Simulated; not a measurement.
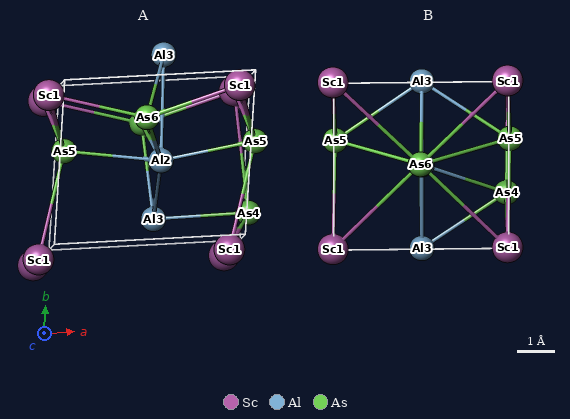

Two geometries of crystalline ScAl2As3 (built on the LaAl2Cu3-65 type type), drawn at one scale. One is the start of a relaxation, the other its converged end. Style: ball-and-stick. Shown: the cell of the calculation, reduced to other axes, along the c axis. Lengths and directions refer to the drawn axes.

All numbers below come from DFT, PBEsol, plane waves, PAW. (plane-wave cutoff 420 eV; k-point mesh 4 × 4 × 4; occupations fermi dirac; smearing width 0.05 eV; no spin polarisation; cell and atoms relaxed; force threshold 0.01 eV/Å; at most 120 steps)

> Which one is relaxed?

Structure A is the relaxed one. Case: shaken. As6 moves most relative to the cell: 1.25 Å roughly along [−1 3 0]. By element the largest moves are As 1.25 Å, Al 0.77 Å, Sc 0.64 Å. Cell: a 4.742 → 5.194 Å (+9.5 %), b 5.173 → 5.104 Å (−1.3 %), c 5.298 → 4.922 Å (−7.1 %), α 61.1° → 59.2°, β 89.6° → 86.4°, γ 89.3° → 83.3°. Volume −2.1 %. Some distances before and after: Sc1–As6 3.555 → 5.352 Å, Sc1–As6 (another image) 3.502 → 4.716 Å, Al2–As4 2.878 → 4.040 Å, As4–As6 2.823 → 3.793 Å. Among the angles between lasting bonds that change: Sc1–As6–Sc1 85.6° → 145.9°, Al3–As4–Al3 115.7° → 174.8°, As4–Al3–As4 115.7° → 174.8°. The space group stays P1 (No. 1). Over 17 accepted moves (21 points after the start) the energy falls by 1.798 eV per cell of the calculation. Largest force component: 0.33 eV/Å at the start, 0.007 eV/Å at the end. The pressure goes from −0.42 to 0.00 GPa. The line search rejected the trial steps at points 11, 13 of the run. At 2 points the geometry stayed and the basis and grid were re-selected for the new cell (energy shift of 3.2 meV per cell of the calculation at most each time). Cost: 2.1 min on 2 threads of Arm Neoverse V2, with other jobs on the host, peak memory 0.48 GiB.
